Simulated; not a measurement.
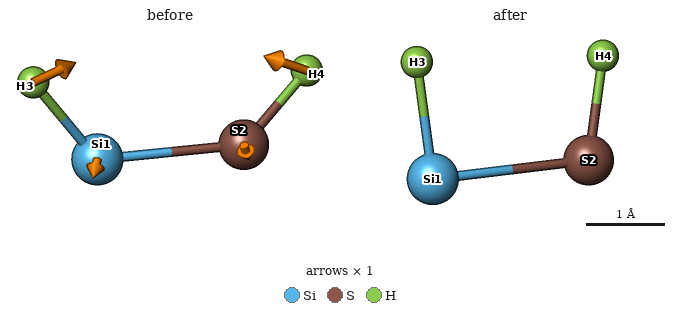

The structure of SiH2S before (left) and after (right) a relaxation, at one scale. The orange arrows give the displacements, at their true length.

Style: ball-and-stick. Shown at a tilt.

Theory: RKS PBE-D4/def2-SVP.

The input:
```yaml
crystal:
  periodic: [false, false, false]
  atoms:
    - {symbol: Si, position_ang: [-0.051162, 0.007997, -0.026667]}
    - {symbol: S, position_ang: [1.646955, -0.250190, 0.870626]}
    - {symbol: H, position_ang: [-1.249883, -0.849946, 0.153992]}
    - {symbol: H, position_ang: [2.070490, -0.457997, 2.146179]}
basis:
  gaussian: {orbitals: def2-SVP}
hamiltonian: {xc: pbe, dispersion: d4}
relax: {f_tol: 0.03, max_steps: 250}
```

Run as
```bash
dft run in.yaml --threads 2 --pin off --events-out ev --progress --plain --max-ram 4352MiB
```

What changed between the two?

Answer. H4 moves most after the best rigid fit: 0.72 Å. Largest moves by element: H 0.72 Å, S 0.31 Å, Si 0.30 Å. Among the contacts that change: Si1–S2 1.938 → 2.162 Å, Si1–H3 1.485 → 1.549 Å, S2–H4 1.360 → 1.365 Å. Bond angles that change, for instance: Si1–S2–H4 136.7° → 102.3°, S2–Si1–H3 125.0° → 94.2°. Among other motions, groups turn about Si1–S2 by about 50°. Over 7 geometry steps the energy falls by 33.7 kcal/mol. Largest force component: 3.7 eV/Å at the start, 0.01 eV/Å at the end.

Run time: the run behind this (4 atoms in its input) took 4.4 s of wall time on 2 threads of Arm Neoverse V1. The host was shared, so the time is rough. The program was a development build.
